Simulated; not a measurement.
**Molecular dynamics of GaH$_{6}$OF (part 1 of 3)**

System: GaH$_{6}$OF.
Method: UHF/def2-SVP.

It belongs to a series of runs on one base structure; here: dynamics from the highest image of the converged band.

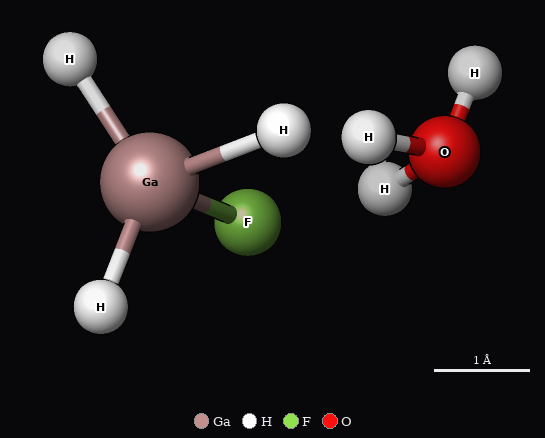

Figure 1. The input geometry (ball-and-stick view, seen at a tilt). Sticks mark near contacts. Bond lengths as drawn: F–Ga 1.87 Å, Ga–H 1.57 to 1.76 Å and H–O 0.95 to 1.14 Å.

Input:
```yaml
crystal:
  periodic: [false, false, false]
  atoms:
    - { symbol: Ga, position_ang: [-0.645183, -1.183352, 0.455765] }
    - { symbol: H, position_ang: [-1.123833, 0.479512, 0.124721] }
    - { symbol: H, position_ang: [-1.159598, -2.035105, -0.762992] }
    - { symbol: H, position_ang: [-0.921319, -1.452203, 1.977365] }
    - { symbol: H, position_ang: [1.278964, 0.673155, -0.183149] }
    - { symbol: F, position_ang: [1.161259, -0.791396, 0.192506] }
    - { symbol: H, position_ang: [-0.244317, 1.075268, -0.135462] }
    - { symbol: O, position_ang: [0.78611, 1.514581, -0.372073] }
    - { symbol: H, position_ang: [0.867919, 1.719539, -1.29668] }
magnetization:
  spin_polarized: true
basis:
  gaussian: { orbitals: def2-SVP }
hamiltonian:
  xc: hf
md:
  timestep: 0.5
  n_steps: 200
  ensemble: nve
  temperature: 300.0
  initial_velocities: maxwell_boltzmann
  seed: 9863
```

Run on 2 threads of Intel Xeon (Granite Rapids), 16 GiB of memory available, shared host.

Launched with:
```bash
dft run input.yaml --threads 2 --pin off --max-ram 3072MiB --backend cpu --events-out ev --progress --plain --runs-dir out
```

What the program printed:
```
Engine: dft, x86_64-unknown-linux-gnu
Functional definition: HF
  exchange = exact_x
  correlation = 0
954 factors; integrals over basis functions are off by at most 3.7e-4 eV
mean field evaluation 1: about -57158.3748 eV, gradient 2.4e1 eV
mean field evaluation 2: about -57158.4103 eV, gradient 2.4e1 eV
mean field evaluation 4: about -57160.6964 eV, gradient 1.8e0 eV
mean field evaluation 8: about -57160.7219 eV, gradient 1.5e-1 eV
mean field -57160.72201547 eV, -2100.6177891396 hartree, gradient 1.8e-5 eV, S^2 0.000000; 0 other end points of the search recorded, 0 dependent functions left out
the calculation of the forces begins
reference -57160.72201547 eV, -2100.6177891396 hartree; 27, 27 occupied and 63, 63 virtual orbitals, 954 factors
md step     0: t =     0.00 fs  T =   300.0 K  F+E_penalty+E_count = -57160.72201547 eV  E_kin = 0.271446 eV  conserved = -57160.45056947 eV  (37 SCF iters)
these checks for a lower state are left out or cut short: starts, cluster_reference, orbital_swaps, neighbouring_geometries, increment
954 factors; integrals over basis functions are off by at most 3.7e-4 eV
mean field evaluation 16: about -57160.7134 eV, gradient 2.3e-4 eV
mean field -57160.71340854 eV, -2100.6174728406 hartree, gradient 3.0e-5 eV, S^2 0.000000; 0 other end points of the search recorded, 0 dependent functions left out
the calculation of the forces begins
reference -57160.71340854 eV, -2100.6174728406 hartree; 27, 27 occupied and 63, 63 virtual orbitals, 954 factors
md step     1: t =     0.50 fs  T =   290.8 K  F+E_penalty+E_count = -57160.71340854 eV  E_kin = 0.263103 eV  conserved = -57160.45030519 eV  (36 SCF iters)
[... from here on the SCF iterations and repeated set-up lines of each step are left out, up to the last step ...]
md step     2: t =     1.00 fs  T =   266.5 K  F+E_penalty+E_count = -57160.69097577 eV  E_kin = 0.241173 eV  conserved = -57160.44980265 eV  (36 SCF iters)
md step     3: t =     1.50 fs  T =   235.5 K  F+E_penalty+E_count = -57160.66235117 eV  E_kin = 0.213061 eV  conserved = -57160.44928998 eV  (38 SCF iters)
md step     4: t =     2.00 fs  T =   206.2 K  F+E_penalty+E_count = -57160.63550566 eV  E_kin = 0.186568 eV  conserved = -57160.44893726 eV  (37 SCF iters)
md step     5: t =     2.50 fs  T =   184.7 K  F+E_penalty+E_count = -57160.61596512 eV  E_kin = 0.167132 eV  conserved = -57160.44883357 eV  (37 SCF iters)
md step     6: t =     3.00 fs  T =   172.8 K  F+E_penalty+E_count = -57160.60535697 eV  E_kin = 0.156379 eV  conserved = -57160.44897752 eV  (39 SCF iters)
md step     7: t =     3.50 fs  T =   168.2 K  F+E_penalty+E_count = -57160.60144373 eV  E_kin = 0.152168 eV  conserved = -57160.44927572 eV  (38 SCF iters)
md step     8: t =     4.00 fs  T =   165.9 K  F+E_penalty+E_count = -57160.59965463 eV  E_kin = 0.150102 eV  conserved = -57160.44955263 eV  (38 SCF iters)
md step     9: t =     4.50 fs  T =   161.7 K  F+E_penalty+E_count = -57160.59587875 eV  E_kin = 0.146274 eV  conserved = -57160.44960463 eV  (39 SCF iters)
md step    10: t =     5.00 fs  T =   155.0 K  F+E_penalty+E_count = -57160.58955874 eV  E_kin = 0.140232 eV  conserved = -57160.44932626 eV  (38 SCF iters)
md step    11: t =     5.50 fs  T =   150.6 K  F+E_penalty+E_count = -57160.58512692 eV  E_kin = 0.136276 eV  conserved = -57160.44885072 eV  (37 SCF iters)
md step    12: t =     6.00 fs  T =   156.2 K  F+E_penalty+E_count = -57160.58982089 eV  E_kin = 0.141289 eV  conserved = -57160.44853194 eV  (39 SCF iters)
md step    13: t =     6.50 fs  T =   176.5 K  F+E_penalty+E_count = -57160.60837237 eV  E_kin = 0.159702 eV  conserved = -57160.44867023 eV  (39 SCF iters)
md step    14: t =     7.00 fs  T =   209.3 K  F+E_penalty+E_count = -57160.63863480 eV  E_kin = 0.189417 eV  conserved = -57160.44921814 eV  (38 SCF iters)
md step    15: t =     7.50 fs  T =   245.9 K  F+E_penalty+E_count = -57160.67229505 eV  E_kin = 0.222471 eV  conserved = -57160.44982384 eV  (38 SCF iters)
md step    16: t =     8.00 fs  T =   276.2 K  F+E_penalty+E_count = -57160.70005551 eV  E_kin = 0.249902 eV  conserved = -57160.45015349 eV  (36 SCF iters)
md step    17: t =     8.50 fs  T =   294.6 K  F+E_penalty+E_count = -57160.71671389 eV  E_kin = 0.266597 eV  conserved = -57160.45011729 eV  (36 SCF iters)
md step    18: t =     9.00 fs  T =   301.7 K  F+E_penalty+E_count = -57160.72277205 eV  E_kin = 0.272942 eV  conserved = -57160.44982999 eV  (37 SCF iters)
md step    19: t =     9.50 fs  T =   302.1 K  F+E_penalty+E_count = -57160.72283685 eV  E_kin = 0.273359 eV  conserved = -57160.44947763 eV  (39 SCF iters)
md step    20: t =    10.00 fs  T =   302.3 K  F+E_penalty+E_count = -57160.72276131 eV  E_kin = 0.273536 eV  conserved = -57160.44922523 eV  (36 SCF iters)
md step    21: t =    10.50 fs  T =   307.1 K  F+E_penalty+E_count = -57160.72701281 eV  E_kin = 0.277825 eV  conserved = -57160.44918744 eV  (38 SCF iters)
md step    22: t =    11.00 fs  T =   317.7 K  F+E_penalty+E_count = -57160.73685263 eV  E_kin = 0.287441 eV  conserved = -57160.44941199 eV  (36 SCF iters)
md step    23: t =    11.50 fs  T =   331.4 K  F+E_penalty+E_count = -57160.74968601 eV  E_kin = 0.299854 eV  conserved = -57160.44983251 eV  (37 SCF iters)
md step    24: t =    12.00 fs  T =   342.7 K  F+E_penalty+E_count = -57160.76028294 eV  E_kin = 0.310075 eV  conserved = -57160.45020774 eV  (35 SCF iters)
md step    25: t =    12.50 fs  T =   347.5 K  F+E_penalty+E_count = -57160.76457665 eV  E_kin = 0.314418 eV  conserved = -57160.45015880 eV  (36 SCF iters)
md step    26: t =    13.00 fs  T =   348.9 K  F+E_penalty+E_count = -57160.76515191 eV  E_kin = 0.315708 eV  conserved = -57160.44944398 eV  (36 SCF iters)
md step    27: t =    13.50 fs  T =   360.1 K  F+E_penalty+E_count = -57160.77417320 eV  E_kin = 0.325789 eV  conserved = -57160.44838373 eV  (35 SCF iters)
md step    28: t =    14.00 fs  T =   398.0 K  F+E_penalty+E_count = -57160.80797752 eV  E_kin = 0.360102 eV  conserved = -57160.44787596 eV  (37 SCF iters)
md step    29: t =    14.50 fs  T =   470.1 K  F+E_penalty+E_count = -57160.87390308 eV  E_kin = 0.425315 eV  conserved = -57160.44858779 eV  (38 SCF iters)
md step    30: t =    15.00 fs  T =   564.5 K  F+E_penalty+E_count = -57160.96092863 eV  E_kin = 0.510772 eV  conserved = -57160.45015638 eV  (38 SCF iters)
md step    31: t =    15.50 fs  T =   655.9 K  F+E_penalty+E_count = -57161.04501013 eV  E_kin = 0.593480 eV  conserved = -57160.45153016 eV  (37 SCF iters)
md step    32: t =    16.00 fs  T =   721.2 K  F+E_penalty+E_count = -57161.10447676 eV  E_kin = 0.652514 eV  conserved = -57160.45196322 eV  (37 SCF iters)
md step    33: t =    16.50 fs  T =   751.7 K  F+E_penalty+E_count = -57161.13155903 eV  E_kin = 0.680119 eV  conserved = -57160.45144035 eV  (36 SCF iters)
md step    34: t =    17.00 fs  T =   754.7 K  F+E_penalty+E_count = -57161.13331091 eV  E_kin = 0.682910 eV  conserved = -57160.45040093 eV  (38 SCF iters)
md step    35: t =    17.50 fs  T =   747.0 K  F+E_penalty+E_count = -57161.12527795 eV  E_kin = 0.675933 eV  conserved = -57160.44934460 eV  (37 SCF iters)
md step    36: t =    18.00 fs  T =   746.1 K  F+E_penalty+E_count = -57161.12369296 eV  E_kin = 0.675044 eV  conserved = -57160.44864924 eV  (38 SCF iters)
md step    37: t =    18.50 fs  T =   763.5 K  F+E_penalty+E_count = -57161.13933341 eV  E_kin = 0.690791 eV  conserved = -57160.44854271 eV  (36 SCF iters)
md step    38: t =    19.00 fs  T =   800.9 K  F+E_penalty+E_count = -57161.17376595 eV  E_kin = 0.724654 eV  conserved = -57160.44911238 eV  (36 SCF iters)
md step    39: t =    19.50 fs  T =   848.7 K  F+E_penalty+E_count = -57161.21813679 eV  E_kin = 0.767900 eV  conserved = -57160.45023664 eV  (37 SCF iters)
md step    40: t =    20.00 fs  T =   888.7 K  F+E_penalty+E_count = -57161.25553356 eV  E_kin = 0.804076 eV  conserved = -57160.45145736 eV  (37 SCF iters)
md step    41: t =    20.50 fs  T =   902.6 K  F+E_penalty+E_count = -57161.26863136 eV  E_kin = 0.816691 eV  conserved = -57160.45194050 eV  (38 SCF iters)
md step    42: t =    21.00 fs  T =   885.9 K  F+E_penalty+E_count = -57161.25244874 eV  E_kin = 0.801535 eV  conserved = -57160.45091375 eV  (37 SCF iters)
md step    43: t =    21.50 fs  T =   857.6 K  F+E_penalty+E_count = -57161.22474288 eV  E_kin = 0.776004 eV  conserved = -57160.44873895 eV  (38 SCF iters)
md step    44: t =    22.00 fs  T =   852.7 K  F+E_penalty+E_count = -57161.21885130 eV  E_kin = 0.771506 eV  conserved = -57160.44734553 eV  (37 SCF iters)
md step    45: t =    22.50 fs  T =   891.9 K  F+E_penalty+E_count = -57161.25529560 eV  E_kin = 0.807031 eV  conserved = -57160.44826475 eV  (37 SCF iters)
md step    46: t =    23.00 fs  T =   961.4 K  F+E_penalty+E_count = -57161.32040429 eV  E_kin = 0.869856 eV  conserved = -57160.45054869 eV  (37 SCF iters)
md step    47: t =    23.50 fs  T =  1024.9 K  F+E_penalty+E_count = -57161.37949266 eV  E_kin = 0.927354 eV  conserved = -57160.45213914 eV  (36 SCF iters)
md step    48: t =    24.00 fs  T =  1055.0 K  F+E_penalty+E_count = -57161.40677529 eV  E_kin = 0.954601 eV  conserved = -57160.45217471 eV  (36 SCF iters)
md step    49: t =    24.50 fs  T =  1048.3 K  F+E_penalty+E_count = -57161.39967107 eV  E_kin = 0.948551 eV  conserved = -57160.45112042 eV  (38 SCF iters)
md step    50: t =    25.00 fs  T =  1020.5 K  F+E_penalty+E_count = -57161.37320360 eV  E_kin = 0.923406 eV  conserved = -57160.44979780 eV  (36 SCF iters)
md step    51: t =    25.50 fs  T =   993.3 K  F+E_penalty+E_count = -57161.34759137 eV  E_kin = 0.898772 eV  conserved = -57160.44881920 eV  (36 SCF iters)
md step    52: t =    26.00 fs  T =   983.3 K  F+E_penalty+E_count = -57161.33822727 eV  E_kin = 0.889719 eV  conserved = -57160.44850800 eV  (35 SCF iters)
md step    53: t =    26.50 fs  T =   995.9 K  F+E_penalty+E_count = -57161.35010673 eV  E_kin = 0.901141 eV  conserved = -57160.44896543 eV  (37 SCF iters)
md step    54: t =    27.00 fs  T =  1023.5 K  F+E_penalty+E_count = -57161.37614674 eV  E_kin = 0.926085 eV  conserved = -57160.45006173 eV  (36 SCF iters)
md step    55: t =    27.50 fs  T =  1048.1 K  F+E_penalty+E_count = -57161.39963102 eV  E_kin = 0.948319 eV  conserved = -57160.45131199 eV  (37 SCF iters)
md step    56: t =    28.00 fs  T =  1050.5 K  F+E_penalty+E_count = -57161.40237752 eV  E_kin = 0.950557 eV  conserved = -57160.45182044 eV  (37 SCF iters)
md step    57: t =    28.50 fs  T =  1025.3 K  F+E_penalty+E_count = -57161.37849250 eV  E_kin = 0.927705 eV  conserved = -57160.45078714 eV  (36 SCF iters)
md step    58: t =    29.00 fs  T =   990.7 K  F+E_penalty+E_count = -57161.34512276 eV  E_kin = 0.896424 eV  conserved = -57160.44869829 eV  (37 SCF iters)
md step    59: t =    29.50 fs  T =   979.4 K  F+E_penalty+E_count = -57161.33372764 eV  E_kin = 0.886185 eV  conserved = -57160.44754215 eV  (36 SCF iters)
md step    60: t =    30.00 fs  T =  1008.9 K  F+E_penalty+E_count = -57161.36141561 eV  E_kin = 0.912900 eV  conserved = -57160.44851587 eV  (37 SCF iters)
md step    61: t =    30.50 fs  T =  1064.9 K  F+E_penalty+E_count = -57161.41408131 eV  E_kin = 0.963586 eV  conserved = -57160.45049530 eV  (36 SCF iters)
md step    62: t =    31.00 fs  T =  1116.1 K  F+E_penalty+E_count = -57161.46166065 eV  E_kin = 1.009851 eV  conserved = -57160.45180968 eV  (36 SCF iters)
md step    63: t =    31.50 fs  T =  1139.3 K  F+E_penalty+E_count = -57161.48276593 eV  E_kin = 1.030878 eV  conserved = -57160.45188813 eV  (37 SCF iters)
md step    64: t =    32.00 fs  T =  1131.3 K  F+E_penalty+E_count = -57161.47466933 eV  E_kin = 1.023614 eV  conserved = -57160.45105575 eV  (38 SCF iters)
md step    65: t =    32.50 fs  T =  1104.5 K  F+E_penalty+E_count = -57161.44925274 eV  E_kin = 0.999342 eV  conserved = -57160.44991068 eV  (37 SCF iters)
md step    66: t =    33.00 fs  T =  1077.4 K  F+E_penalty+E_count = -57161.42384130 eV  E_kin = 0.974845 eV  conserved = -57160.44899628 eV  (39 SCF iters)
md step    67: t =    33.50 fs  T =  1065.1 K  F+E_penalty+E_count = -57161.41245210 eV  E_kin = 0.963768 eV  conserved = -57160.44868421 eV  (38 SCF iters)
md step    68: t =    34.00 fs  T =  1072.7 K  F+E_penalty+E_count = -57161.41972126 eV  E_kin = 0.970595 eV  conserved = -57160.44912605 eV  (39 SCF iters)
md step    69: t =    34.50 fs  T =  1092.4 K  F+E_penalty+E_count = -57161.43859355 eV  E_kin = 0.988424 eV  conserved = -57160.45016923 eV  (38 SCF iters)
md step    70: t =    35.00 fs  T =  1107.3 K  F+E_penalty+E_count = -57161.45316479 eV  E_kin = 1.001925 eV  conserved = -57160.45123950 eV  (38 SCF iters)
md step    71: t =    35.50 fs  T =  1101.5 K  F+E_penalty+E_count = -57161.44810172 eV  E_kin = 0.996704 eV  conserved = -57160.45139744 eV  (38 SCF iters)
md step    72: t =    36.00 fs  T =  1074.4 K  F+E_penalty+E_count = -57161.42231291 eV  E_kin = 0.972136 eV  conserved = -57160.45017708 eV  (38 SCF iters)
md step    73: t =    36.50 fs  T =  1045.5 K  F+E_penalty+E_count = -57161.39462454 eV  E_kin = 0.946034 eV  conserved = -57160.44859019 eV  (36 SCF iters)
md step    74: t =    37.00 fs  T =  1038.9 K  F+E_penalty+E_count = -57161.38837755 eV  E_kin = 0.940032 eV  conserved = -57160.44834592 eV  (38 SCF iters)
md step    75: t =    37.50 fs  T =  1058.9 K  F+E_penalty+E_count = -57161.40762582 eV  E_kin = 0.958153 eV  conserved = -57160.44947252 eV  (36 SCF iters)
md step    76: t =    38.00 fs  T =  1089.3 K  F+E_penalty+E_count = -57161.43619199 eV  E_kin = 0.985643 eV  conserved = -57160.45054869 eV  (37 SCF iters)
md step    77: t =    38.50 fs  T =  1112.1 K  F+E_penalty+E_count = -57161.45714064 eV  E_kin = 1.006284 eV  conserved = -57160.45085692 eV  (37 SCF iters)
md step    78: t =    39.00 fs  T =  1120.4 K  F+E_penalty+E_count = -57161.46439290 eV  E_kin = 1.013776 eV  conserved = -57160.45061700 eV  (37 SCF iters)
md step    79: t =    39.50 fs  T =  1117.0 K  F+E_penalty+E_count = -57161.46082669 eV  E_kin = 1.010683 eV  conserved = -57160.45014320 eV  (37 SCF iters)
md step    80: t =    40.00 fs  T =  1109.5 K  F+E_penalty+E_count = -57161.45355778 eV  E_kin = 1.003925 eV  conserved = -57160.44963262 eV  (37 SCF iters)
md step    81: t =    40.50 fs  T =  1106.4 K  F+E_penalty+E_count = -57161.45039400 eV  E_kin = 1.001082 eV  conserved = -57160.44931226 eV  (40 SCF iters)
md step    82: t =    41.00 fs  T =  1112.6 K  F+E_penalty+E_count = -57161.45611471 eV  E_kin = 1.006698 eV  conserved = -57160.44941664 eV  (38 SCF iters)
md step    83: t =    41.50 fs  T =  1126.0 K  F+E_penalty+E_count = -57161.46890367 eV  E_kin = 1.018870 eV  conserved = -57160.45003372 eV  (39 SCF iters)
md step    84: t =    42.00 fs  T =  1136.6 K  F+E_penalty+E_count = -57161.47933655 eV  E_kin = 1.028425 eV  conserved = -57160.45091191 eV  (37 SCF iters)
md step    85: t =    42.50 fs  T =  1131.0 K  F+E_penalty+E_count = -57161.47474281 eV  E_kin = 1.023381 eV  conserved = -57160.45136204 eV  (37 SCF iters)
md step    86: t =    43.00 fs  T =  1104.1 K  F+E_penalty+E_count = -57161.44970733 eV  E_kin = 0.999037 eV  conserved = -57160.45066991 eV  (38 SCF iters)
md step    87: t =    43.50 fs  T =  1068.6 K  F+E_penalty+E_count = -57161.41597418 eV  E_kin = 0.966874 eV  conserved = -57160.44909990 eV  (36 SCF iters)
md step    88: t =    44.00 fs  T =  1048.5 K  F+E_penalty+E_count = -57161.39704050 eV  E_kin = 0.948732 eV  conserved = -57160.44830855 eV  (38 SCF iters)
md step    89: t =    44.50 fs  T =  1055.7 K  F+E_penalty+E_count = -57161.40451014 eV  E_kin = 0.955250 eV  conserved = -57160.44925985 eV  (38 SCF iters)
md step    90: t =    45.00 fs  T =  1077.0 K  F+E_penalty+E_count = -57161.42511332 eV  E_kin = 0.974484 eV  conserved = -57160.45062889 eV  (36 SCF iters)
```

Time and hardware: the run behind this (9 atoms in its input) needed 2.7 min on 2 threads of Intel Xeon 6975P-C (Granite Rapids). The machine was shared with other jobs. The program was a development build.
